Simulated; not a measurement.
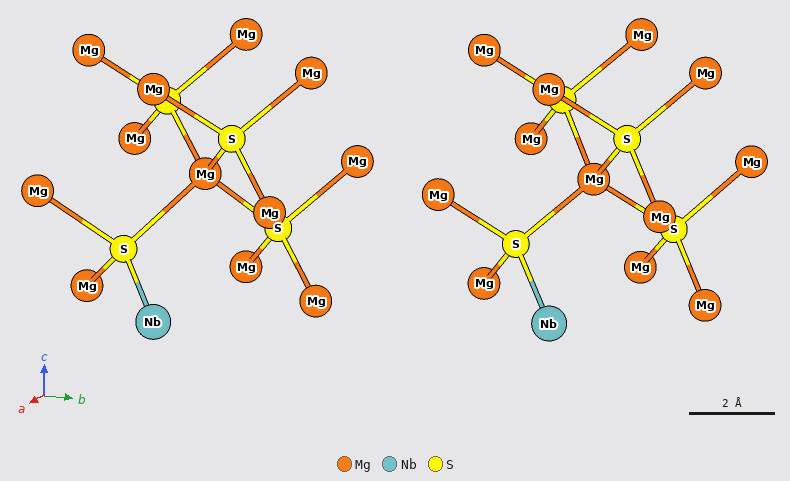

Two geometries of a defect cell of composition Mg₃₁NbS₃₂ (cell charge +3), drawn at one scale. One is the start of a relaxation, the other its converged end. The picture is a ball-and-stick view of the atoms within 4.2 Å of the atom that moves most (axes of the cell of the calculation (origin shifted)), seen slightly off an axis.

All numbers below come from an electronic-structure code, DFT, PBEsol, PAW, plane waves. Settings: plane-wave cutoff 420 eV; k-point mesh 1 × 1 × 1; mesh shifted by (0.25, 0.25, 0.25); no spin polarisation; atoms relaxed in a fixed cell; force threshold 0.03 eV/Å; at most 80 steps.

**Which of the two is the end point?**

The left one is the relaxed one. The atoms of the start lie slightly off their symmetric places, so part of the fall in energy undoes that. The atom that moves furthest is a Mg atom (0.21 Å along [−1 1 1]). Largest moves by element: Mg 0.21 Å, S 0.18 Å, Nb 0.05 Å. The cell doesn't change. Some distances before and after: Mg–S 2.409 → 2.663 Å, Mg–S 2.436 → 2.668 Å, Nb–S 2.509 → 2.294 Å, Mg–S 2.505 → 2.401 Å. Among the angles between lasting bonds that change: S–Mg–S 111.5° → 104.3°, S–Mg–S 109.9° → 104.2°, Mg–S–Mg 110.6° → 105.4°. The energy falls by 2.281 eV per cell of the calculation in 4 geometry steps. The largest force component goes from 1.6 to 0.025 eV/Å. Cost: 4.8 s on 1 × NVIDIA GB200 with 8 threads of Arm Neoverse-V2, peak memory 2 GiB.

Limits of the set-up: the cell is charged, on a uniform background, and energies carry no finite-size correction.
